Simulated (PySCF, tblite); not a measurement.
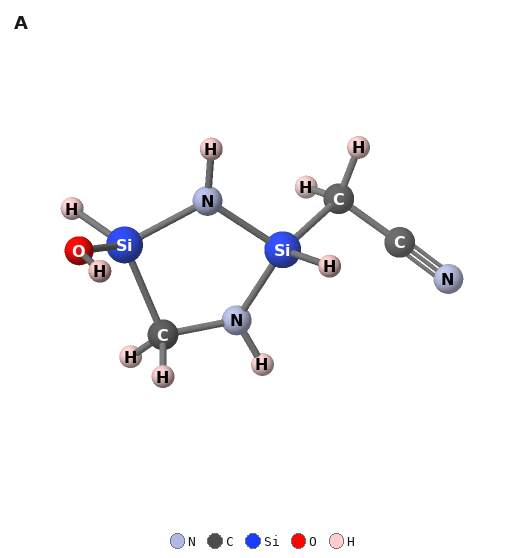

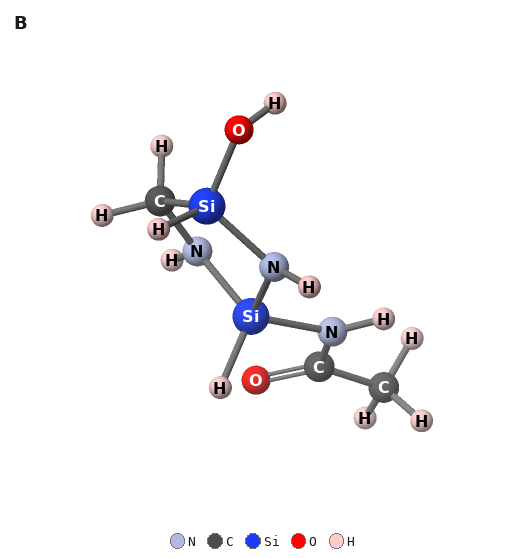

Two related species, optimised with GFN2-xTB; properties computed with PySCF 2.14.0. Both: charge 0, singlet.

What are A and B?

Answer. A is C3H9N3OSi2 (N#CC[Si@@H]1NC[Si@@H](O)N1), B is C3H11N3O2Si2 (CC(=O)N[Si@@H]1NC[Si@H](O)N1).

Compare them. With PBE0/pcSseg-1: dipole moment (D), HOMO–LUMO gap (eV), HOMO energy (Kohn–Sham orbital) (eV).

```tsv
quantity	A	B
dipole moment (D)	3.52	3.68
HOMO–LUMO gap (eV)	7.56	7.03
HOMO energy (Kohn–Sham orbital) (eV)	−7.05	−6.60
```

Each is one conformer, and GFN2-xTB frequency runs at these geometries show minima.

The geometry is semi-empirical. Around Si such bond lengths and angles can be off by a tenth of an ångström or more and by several degrees, and values that hang on the shape move with them.

Time and hardware: 4 timed runs behind this (inputs of 18 to 21 atoms) took 1.4 to 99 s of wall time each, on one thread of Arm Neoverse N1. The hosts were shared, so the times are rough.
